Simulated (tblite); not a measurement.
## Run report: C₄H₆, geometry relaxation

- system: C₄H₆, SMILES C=CC=C
- method: GFN2-xTB geometry optimisation, gas phase (tblite 0.8.0)

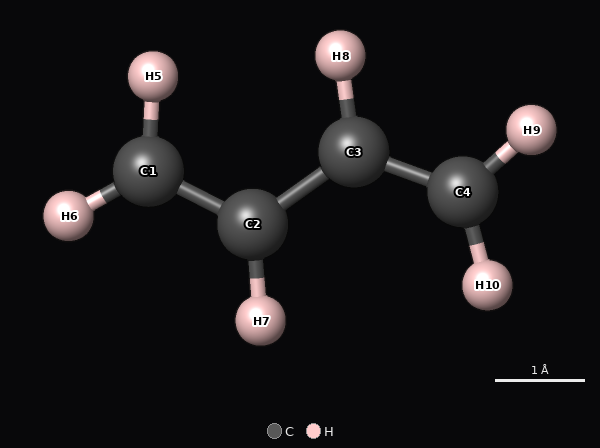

**Figure 1.** The input geometry (ball-and-stick view, seen at an oblique angle; atoms are numbered from 1 in the order of the input).

**Input**
```
{"job": {"kind": "relax", "xc": "GFN2-xTB", "basis": "xTB"}, "charge": 0, "multiplicity": 1}
C      1.678300     0.200900    -0.648100
C      0.725700    -0.234900     0.168100
C     -0.626000     0.160300    -0.100000
C     -1.674800    -0.191300     0.622800
H      1.301100     0.829100    -1.445000
H      2.703200    -0.027800    -0.541700
H      0.975100    -0.872000     1.030500
H     -0.809300     0.817100    -0.969700
H     -2.637600     0.154900     0.324800
H     -1.618000    -0.827000     1.513200
```

The first line tells a small driver script what to run in tblite; the rest is the geometry in Å.

Run on 1 CPU thread, shared host.

Launched with:
```bash
OMP_NUM_THREADS=1 python <driver script> task.json out
```

**The program's output**
```
step      E/eV     max force
  0    -314.22047    0.921
  1    -314.25554    0.622
  2    -314.27444    0.556
  3    -314.31279    0.383
  4    -314.32074    0.264
  5    -314.32850    0.266
  6    -314.33259    0.191
  7    -314.33670    0.202
  8    -314.34020    0.176
  9    -314.34378    0.201
 10    -314.34723    0.185
 11    -314.35053    0.225
 12    -314.35380    0.220
 13    -314.35647    0.170
 14    -314.35835    0.118
 15    -314.35965    0.103
 16    -314.36063    0.088
 17    -314.36146    0.082
 18    -314.36224    0.082
 19    -314.36296    0.080
 20    -314.36353    0.070
 21    -314.36399    0.074
 22    -314.36444    0.075
 23    -314.36482    0.051
 24    -314.36498    0.022
 25    -314.36501    0.013
 26    -314.36502    0.009
```

**Trajectory as extended XYZ (Å, eV, eV/Å), 10 of the 27 frames kept, from step=0 to step=26**
```
10
Properties=species:S:1:pos:R:3:forces:R:3 step=0 energy=-314.22047
C     1.6783    0.2009   -0.6481   -0.8810   0.2400  -0.1220
C     0.7257   -0.2349    0.1681    0.6570  -0.2540   0.3110
C    -0.6260    0.1603   -0.1000   -0.3860   0.2490  -0.1910
C    -1.6748   -0.1913    0.6228   -0.1810  -0.4250   0.6080
H     1.3011    0.8291   -1.4450    0.7120  -0.0110  -0.1730
H     2.7032   -0.0278   -0.5417    0.6400  -0.0430  -0.0770
H     0.9751   -0.8720    1.0305   -0.4150   0.3340  -0.4480
H    -0.8093    0.8171   -0.9697    0.3310  -0.4370   0.4730
H    -2.6376    0.1549    0.3248   -0.5020   0.0140   0.1240
H    -1.6180   -0.8270    1.5132    0.0240   0.3320  -0.5050
10
Properties=species:S:1:pos:R:3:forces:R:3 step=3 energy=-314.31279
C     1.6738    0.2063   -0.6516    0.0150   0.1020  -0.1300
C     0.7259   -0.2299    0.1697    0.0950   0.1350  -0.1980
C    -0.6417    0.1520   -0.0779    0.0460   0.1200  -0.1770
C    -1.7003   -0.1957    0.6315   -0.1190   0.0230   0.0060
H     1.3646    0.8383   -1.4751    0.3360  -0.0650   0.0110
H     2.7222   -0.0213   -0.5552   -0.0860  -0.0030   0.0210
H     0.9440   -0.8587    1.0125    0.0010  -0.1310   0.1780
H    -0.7822    0.7870   -0.9400   -0.0050   0.0750  -0.1210
H    -2.6747    0.1481    0.3463   -0.2100  -0.0360   0.1050
H    -1.6139   -0.8167    1.4948   -0.0730  -0.2190   0.3060
10
Properties=species:S:1:pos:R:3:forces:R:3 step=6 energy=-314.33259
C     1.6802    0.2125   -0.6592   -0.0360  -0.0550   0.0840
C     0.7273   -0.2212    0.1610   -0.0530  -0.0090   0.0010
C    -0.6491    0.1546   -0.0775   -0.1320   0.0090  -0.0060
C    -1.7136   -0.1972    0.6366    0.1460  -0.0230   0.0200
H     1.4168    0.8414   -1.4927    0.0680   0.0440  -0.0690
H     2.7229   -0.0203   -0.5570    0.0670  -0.0860   0.1100
H     0.9322   -0.8594    1.0135    0.0430   0.0800  -0.1060
H    -0.7753    0.7861   -0.9440   -0.1270   0.0980  -0.1040
H    -2.7032    0.1401    0.3661    0.1020  -0.0890   0.1050
H    -1.6206   -0.8272    1.5080   -0.0760   0.0310  -0.0340
10
Properties=species:S:1:pos:R:3:forces:R:3 step=9 energy=-314.34378
C     1.6842    0.2121   -0.6586    0.0580   0.0070  -0.0370
C     0.7188   -0.2145    0.1517   -0.0140   0.0800  -0.1210
C    -0.6607    0.1626   -0.0883    0.0220  -0.0180   0.0170
C    -1.7088   -0.2015    0.6444    0.0030   0.0320  -0.0610
H     1.4561    0.8447   -1.5055    0.0080  -0.0490   0.0750
H     2.7264   -0.0330   -0.5394   -0.0520  -0.0660   0.1130
H     0.9332   -0.8511    1.0028   -0.0430   0.0710  -0.0840
H    -0.7932    0.7996   -0.9600   -0.1140  -0.0810   0.1440
H    -2.7047    0.1232    0.3918    0.0050   0.0000   0.0070
H    -1.6335   -0.8327    1.5161    0.1270   0.0240  -0.0540
10
Properties=species:S:1:pos:R:3:forces:R:3 step=12 energy=-314.35380
C     1.6951    0.2119   -0.6620    0.0050   0.0140  -0.0240
C     0.7098   -0.1993    0.1291    0.0700  -0.0160   0.0170
C    -0.6697    0.1678   -0.0961    0.0080   0.0170  -0.0200
C    -1.7050   -0.2038    0.6468   -0.0660  -0.0310   0.0400
H     1.4961    0.8435   -1.5114    0.0110   0.0290  -0.0480
H     2.7251   -0.0566   -0.5041   -0.0100  -0.0290   0.0480
H     0.9261   -0.8309    0.9781   -0.0570  -0.0470   0.0700
H    -0.8292    0.8026   -0.9566   -0.0680   0.0490  -0.0550
H    -2.7067    0.1078    0.4168   -0.0930   0.0790  -0.0860
H    -1.6238   -0.8338    1.5143    0.2010  -0.0670   0.0580
10
Properties=species:S:1:pos:R:3:forces:R:3 step=14 energy=-314.35835
C     1.7024    0.2129   -0.6659   -0.0410  -0.0140   0.0360
C     0.7083   -0.1911    0.1172   -0.0680  -0.0390   0.0790
C    -0.6757    0.1712   -0.1003   -0.0710   0.0250  -0.0170
C    -1.7068   -0.2063    0.6494    0.0140  -0.0240   0.0290
H     1.5204    0.8447   -1.5180    0.0250   0.0300  -0.0560
H     2.7233   -0.0716   -0.4812    0.0200   0.0100  -0.0180
H     0.9172   -0.8228    0.9690   -0.0370  -0.0450   0.0590
H    -0.8538    0.8065   -0.9569   -0.0090   0.0490  -0.0680
H    -2.7145    0.1046    0.4252    0.0510   0.0090  -0.0240
H    -1.6031   -0.8387    1.5166    0.1160  -0.0010  -0.0210
10
Properties=species:S:1:pos:R:3:forces:R:3 step=17 energy=-314.36146
C     1.7002    0.2118   -0.6636   -0.0230  -0.0080   0.0230
C     0.7021   -0.1904    0.1180   -0.0220   0.0180  -0.0200
C    -0.6820    0.1755   -0.1052    0.0260   0.0150  -0.0240
C    -1.7054   -0.2085    0.6512    0.0380   0.0240  -0.0320
H     1.5289    0.8454   -1.5215    0.0150  -0.0510   0.0630
H     2.7214   -0.0765   -0.4731   -0.0460   0.0290  -0.0320
H     0.9082   -0.8243    0.9720   -0.0610   0.0140  -0.0140
H    -0.8661    0.8124   -0.9624    0.0350  -0.0090   0.0040
H    -2.7115    0.1051    0.4244    0.0220  -0.0490   0.0590
H    -1.5779   -0.8411    1.5152    0.0160   0.0170  -0.0290
10
Properties=species:S:1:pos:R:3:forces:R:3 step=20 energy=-314.36353
C     1.6977    0.2100   -0.6593    0.0380   0.0030  -0.0160
C     0.6932   -0.1865    0.1147    0.0450   0.0020  -0.0170
C    -0.6863    0.1821   -0.1134    0.0220   0.0070  -0.0130
C    -1.6995   -0.2084    0.6506   -0.0110   0.0050  -0.0020
H     1.5453    0.8407   -1.5198   -0.0580   0.0070   0.0060
H     2.7157   -0.0797   -0.4665    0.0260  -0.0200   0.0240
H     0.8905   -0.8211    0.9696   -0.0460   0.0060   0.0030
H    -0.8743    0.8177   -0.9686    0.0310   0.0160  -0.0280
H    -2.7089    0.0957    0.4372   -0.0550  -0.0210   0.0370
H    -1.5556   -0.8413    1.5105    0.0090  -0.0050   0.0070
10
Properties=species:S:1:pos:R:3:forces:R:3 step=23 energy=-314.36482
C     1.7010    0.2088   -0.6581    0.0040  -0.0100   0.0070
C     0.6917   -0.1836    0.1106   -0.0290  -0.0090   0.0190
C    -0.6871    0.1873   -0.1201   -0.0340   0.0010   0.0030
C    -1.6963   -0.2071    0.6490   -0.0040  -0.0050   0.0030
H     1.5473    0.8386   -1.5177   -0.0260   0.0290  -0.0300
H     2.7162   -0.0842   -0.4596    0.0470  -0.0160   0.0120
H     0.8730   -0.8182    0.9683    0.0140  -0.0070   0.0100
H    -0.8742    0.8227   -0.9759    0.0120   0.0090  -0.0130
H    -2.7133    0.0861    0.4512    0.0080  -0.0030   0.0030
H    -1.5405   -0.8412    1.5073    0.0090   0.0100  -0.0120
10
Properties=species:S:1:pos:R:3:forces:R:3 step=26 energy=-314.36502
C     1.7005    0.2081   -0.6574   -0.0020  -0.0020   0.0010
C     0.6915   -0.1848    0.1124   -0.0010   0.0000  -0.0010
C    -0.6870    0.1875   -0.1204   -0.0010   0.0000  -0.0010
C    -1.6963   -0.2067    0.6483   -0.0040   0.0000  -0.0030
H     1.5408    0.8392   -1.5168    0.0020  -0.0020   0.0060
H     2.7181   -0.0835   -0.4611   -0.0050   0.0000   0.0000
H     0.8727   -0.8196    0.9704    0.0090   0.0010  -0.0020
H    -0.8706    0.8233   -0.9771    0.0030   0.0010  -0.0010
H    -2.7129    0.0863    0.4505   -0.0060  -0.0010   0.0030
H    -1.5390   -0.8403    1.5062    0.0040   0.0020  -0.0010
```

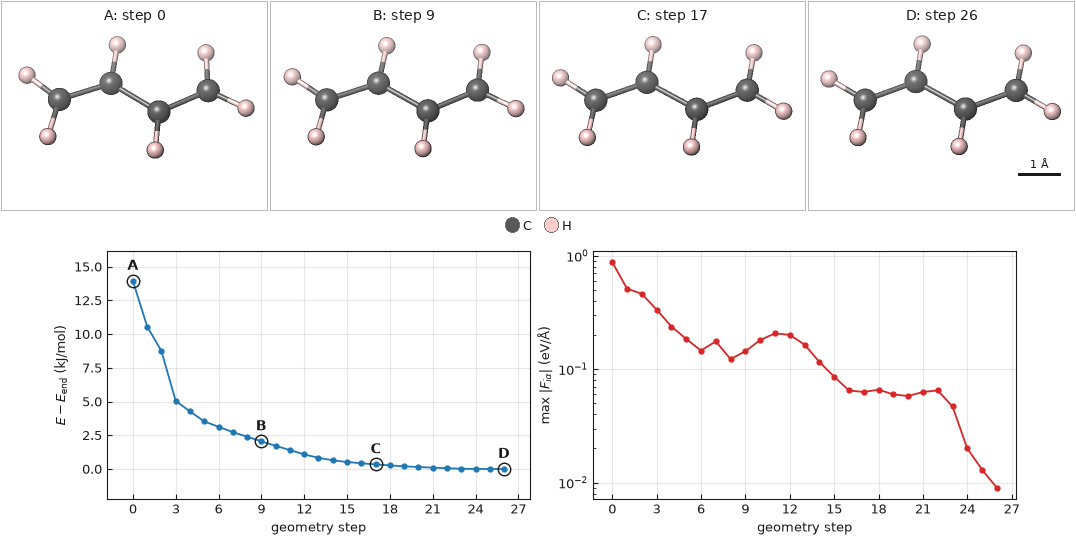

**Figure 2.** Frames of the relaxation (ball-and-stick view, seen at a tilt) above the curves, on which the letters mark them (steps are counted from 0).

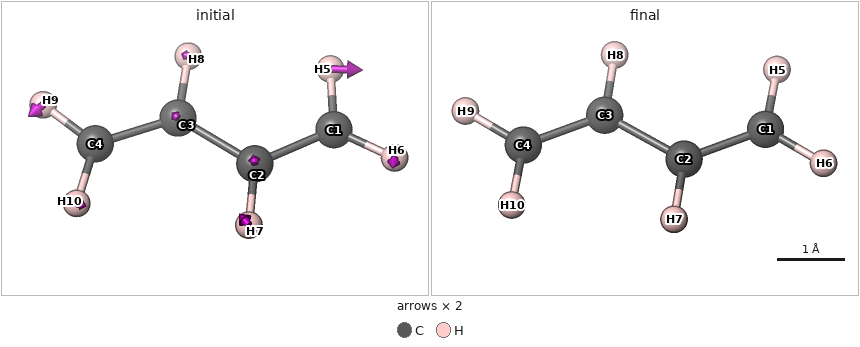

**Figure 3.** Before (left) and after (right) the relaxation, at one scale (ball-and-stick view, seen at a tilt). The pink arrows give the displacements, magnified 2 times. H5 moves most after the best rigid fit: 0.25 Å. Largest moves by element: H 0.25 Å, C 0.08 Å. Among the contacts that change: C3–H8 1.105 → 1.083 Å, C1–H6 1.055 → 1.077 Å, C2–H7 1.101 → 1.083 Å, C2–C3 1.434 → 1.447 Å. Among the angles that change: C2–C1–H5 113.1° → 121.5°, H5–C1–H6 122.6° → 116.4°, C1–C2–C3 118.1° → 123.7°. Over 26 geometry steps the energy falls by 13.9 kJ/mol. The largest force component goes from 0.88 to 0.009 eV/Å. (Atoms are counted from 1 in the order of the input.)

**Key numbers**

- outcome: converged
- total energy: −314.3650 eV
- peak memory: 0.19 GiB

The GFN2-xTB geometry optimisation behind this (10 atoms in its input) needed 0.12 s on one thread of Arm Neoverse N1. The machine was shared, so the time is rough.
